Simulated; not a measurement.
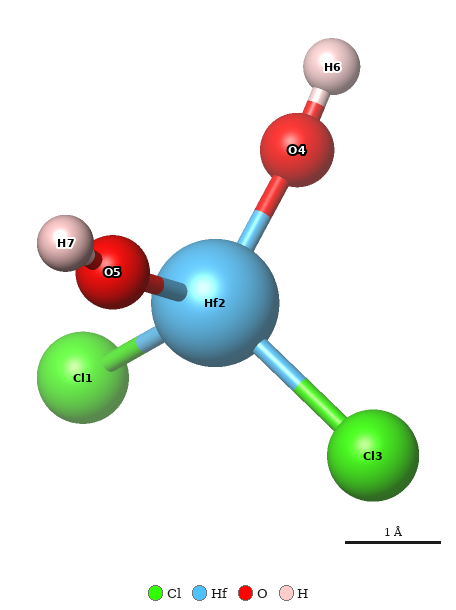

Figure 1. The structure as given in the input (ball-and-stick view, seen at a tilt; atoms are numbered from 1 in the order of the input). Sticks mark near contacts. Bond lengths as drawn: Cl–Hf 2.38 Å, Hf–O 1.91 Å and H–O 0.97 Å.

Frequency calculation, with input and output: HfH₂Cl₂O₂

The run: frequency calculation of HfH₂Cl₂O₂, SMILES Cl[Hf](Cl)(O)O. Method and program: PBE/def2-SVP, RKS, core potentials def2-SVP.

The geometry was optimised with PBE/def2-SVP. Figures and captions count atoms from 1; the log counts them from 0 in places.

Input file:
```yaml
crystal:
  periodic: [false, false, false]
  atoms:
    - {symbol: Cl, position_ang: [-1.475998, -2.190303, 0.003374]}
    - {symbol: Hf, position_ang: [0.101248, -0.414339, -0.024271]}
    - {symbol: Cl, position_ang: [2.317128, -1.251246, -0.203087]}
    - {symbol: O, position_ang: [-0.258399, 0.706675, -1.532899]}
    - {symbol: O, position_ang: [-0.054872, 0.574813, 1.606347]}
    - {symbol: H, position_ang: [-0.461760, 1.383556, -2.190880]}
    - {symbol: H, position_ang: [-0.167367, 1.190844, 2.341395]}
basis:
  gaussian:
    orbitals: def2-SVP
hamiltonian:
  xc: {name: PBE}
phonons:
  temperatures: {t_min: 298.15, t_max: 298.15, t_step: 1}
```

Hardware: 1 thread of Arm Neoverse N1, 98 GiB of memory available, shared host.

Launch command:
```bash
dft run in.yaml --threads 1 --pin off --max-ram 3480MiB --events-out events.jsonl --progress --plain --runs-dir runs
```

What the program printed:
```
Functional definition: PBE
  name "PBE"
  parameter kappa = 0.804
  parameter beta = 0.06672455060314922
  exchange = pbe_x(kappa = kappa, mu = beta*pi^2/3)
  correlation = pbe_c(beta = beta)
1106 factors; their error is unknown
mean field evaluation 1: about -30449.5937 eV, gradient 8.3e1 eV
mean field evaluation 2: about -30289.5434 eV, gradient 2.7e2 eV
mean field evaluation 4: about -30461.2821 eV, gradient 1.6e1 eV
mean field evaluation 8: about -30461.9401 eV, gradient 7.0e-2 eV
mean field evaluation 16: about -30461.8565 eV, gradient 4.2e-5 eV
mean field -30461.85652559 eV, -1119.4525795274 hartree, gradient 4.2e-5 eV, S^2 0.000000; 0 other end points of the search recorded, 0 dependent functions left out
the calculation of the forces begins
reference -30461.85660328 eV, -1119.4525823825 hartree; 32, 32 occupied and 74, 74 virtual orbitals, 1106 factors
these checks for a lower state are left out or cut short: stability, starts, cluster_reference, orbital_swaps, neighbouring_geometries, increment
1106 factors; their error is unknown
mean field -30461.85650468 eV, -1119.4525787590 hartree, gradient 2.8e-6 eV, S^2 0.000000; 0 other end points of the search recorded, 0 dependent functions left out
[... from here on the field's lines of each further geometry are left out, up to the last ...]
the calculation of the forces begins
reference -30461.85650702 eV, -1119.4525788452 hartree; 32, 32 occupied and 74, 74 virtual orbitals, 1106 factors
these checks for a lower state are left out or cut short: stability, starts, cluster_reference, orbital_swaps, neighbouring_geometries, increment
1106 factors; their error is unknown
mean field -30461.85643003 eV, -1119.4525760157 hartree, gradient 2.8e-6 eV, S^2 0.000000; 0 other end points of the search recorded, 0 dependent functions left out
the calculation of the forces begins
reference -30461.85650773 eV, -1119.4525788710 hartree; 32, 32 occupied and 74, 74 virtual orbitals, 1106 factors
Total energy: -30461.85660328 eV, -1119.4525823825 hartree
Atom 0 at    -1.475998    -2.190303     0.003374 Å, force    -0.000172    -0.000281    -0.000003 eV/Å
Atom 1 at     0.101248    -0.414339    -0.024271 Å, force    -0.000342     0.001306    -0.000123 eV/Å
Atom 2 at     2.317128    -1.251246    -0.203087 Å, force     0.000291    -0.000172    -0.000035 eV/Å
Atom 3 at    -0.258399     0.706675    -1.532899 Å, force     0.000118    -0.000231     0.000860 eV/Å
Atom 4 at    -0.054872     0.574813     1.606347 Å, force     0.000091    -0.000456    -0.000358 eV/Å
Atom 5 at    -0.461760     1.383556    -2.190880 Å, force     0.000035    -0.000186    -0.000088 eV/Å
Atom 6 at    -0.167367     1.190844     2.341395 Å, force    -0.000020     0.000020    -0.000254 eV/Å
Dipole moment:    -0.198667     0.813069     0.047973 e Å
Vibrations: 90.75 115.71 136.36 136.57 166.51 188.49 269.15 294.38 321.01 360.23 369.73 702.92 716.52 3878.52 3881.87 cm⁻¹, zero-point energy 0.720887 eV
```

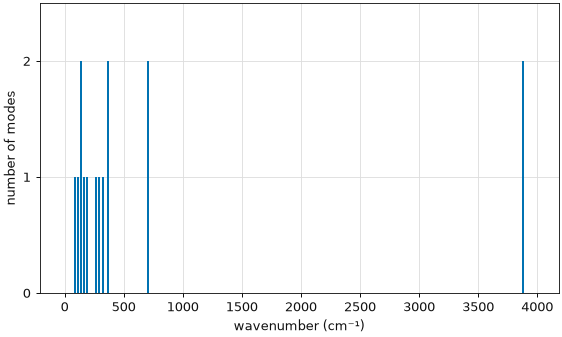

Figure 2. Harmonic vibrational wavenumbers from the force constants; neighbouring modes closer than 17 cm⁻¹ are counted in one stick. 15 modes from 91 to 3882 cm⁻¹, none imaginary.

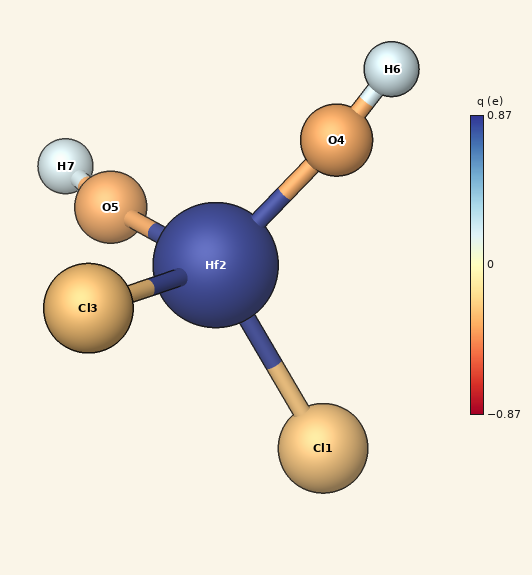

Figure 3. Mulliken charges, as the colour of each atom (ball-and-stick view, seen at a tilt; atoms are numbered from 1 in the order of the input). By element: Cl −0.26, Hf +0.83, O −0.36 and H +0.20 e.

Key numbers:

```csv
quantity,value
outcome,converged
total energy,−1119.452582 hartree
basis functions,106
largest force,0.001 eV/Å
zero-point energy,0.026492 hartree
dipole moment,4.03 D
"wavenumbers, lowest and highest",91 and 3882 cm⁻¹
wall time,3.6 min
peak memory,0.15 GiB
```
